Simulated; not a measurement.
# What passes: Ag chain with one bond drawn out by 0.5 Å

The transmission of an Ag chain with one bond drawn out by 0.5 Å, at zero bias (PBE). The grey steps count the channels that the perfect lead has open at each energy, the most that could pass. The atoms stand where they were built, without relaxation. Both spins are treated alike.

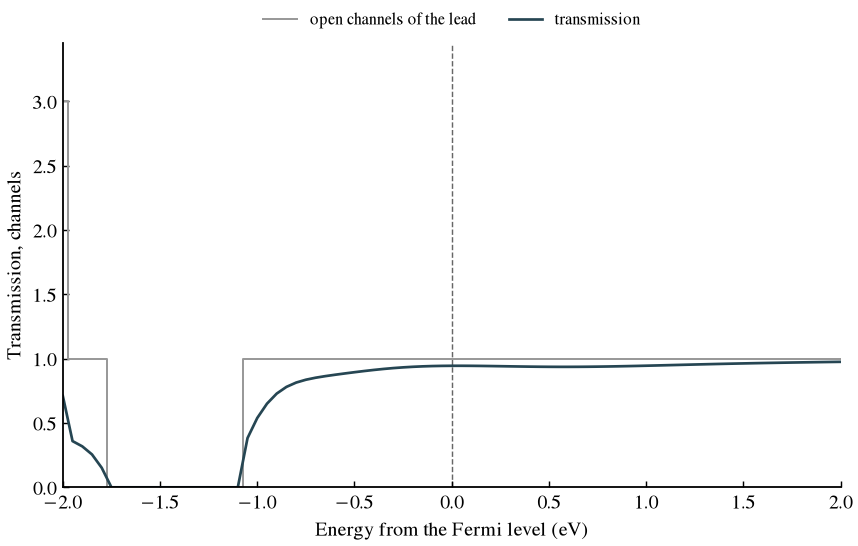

At the Fermi level the lead offers one channel for each spin, of which 0.945 gets through. That makes a conductance of 0.945 G₀ (G₀ = 2e²/h). From 1.1 to 2.0 eV over 95 % of what the lead offers passes. The leads are straight, evenly spaced chains, which a free chain of such atoms needn't be.

Values given without a source come from calculations.

Run time: 1.8 min on 2 threads of Arm Neoverse V2, shared host (SCF and transmission, PBE, Ag, 10 atoms, k-mesh 1×1×3, cutoff 420 eV).
